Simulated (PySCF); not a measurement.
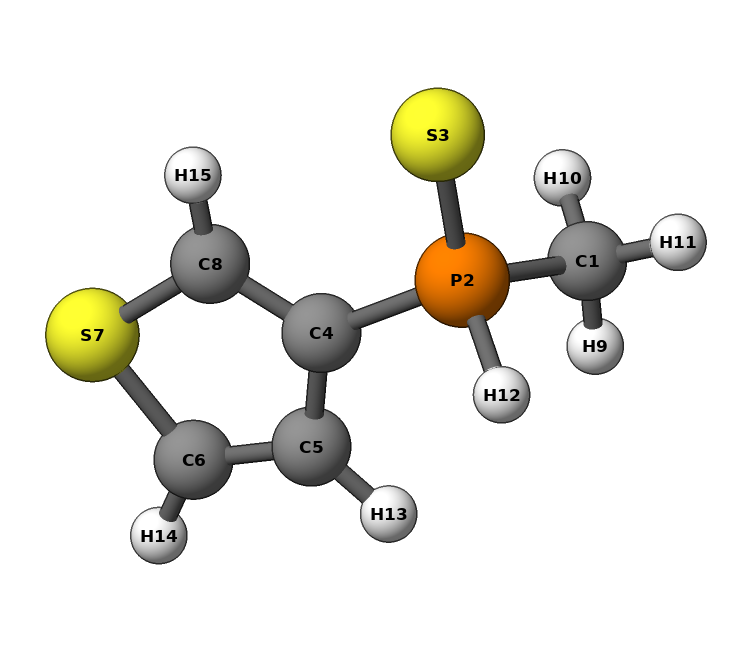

The geometry was computed by an optimisation with GFN2-xTB. No frequency run is at hand to confirm it as a minimum. Properties computed with GIAO PBE0/pcSseg-1 NMR shielding, non-relativistic, gas phase (PySCF 2.14.0). Principal shieldings σ11 ≤ σ22 ≤ σ33, span Ω = σ33 − σ11, skew κ = 3(σiso − σ22)/Ω.

Which C atom has the most anisotropic shielding?

C8, with a span of 202 ppm.

Give the shielding tensors of the C atoms.

| atom | σ11 | σ22 | σ33 | σiso | Ω | κ |
| --- | --- | --- | --- | --- | --- | --- |
| C1 | 141.2 | 152.7 | 187.2 | 160.4 | 45.9 | 0.50 |
| C4 | −18.5 | 27.7 | 133.3 | 47.5 | 151.8 | 0.39 |
| C5 | −25.3 | 45.5 | 153.0 | 57.7 | 178.3 | 0.21 |
| C6 | −35.6 | 47.2 | 138.9 | 50.2 | 174.5 | 0.05 |
| C8 | −54.7 | 24.8 | 147.4 | 39.2 | 202.2 | 0.21 |

Shieldings and span in ppm.

The geometry is semi-empirical. Around P such bond lengths and angles can be off by a tenth of an ångström or more and by several degrees, and values that hang on the shape move with them.

The PBE0/pcSseg-1 NMR shielding run behind this (15 atoms in its input) took 31 s (wall time) on one thread of Arm Neoverse V1, with a peak memory of 0.78 GiB. The host was shared with other jobs.
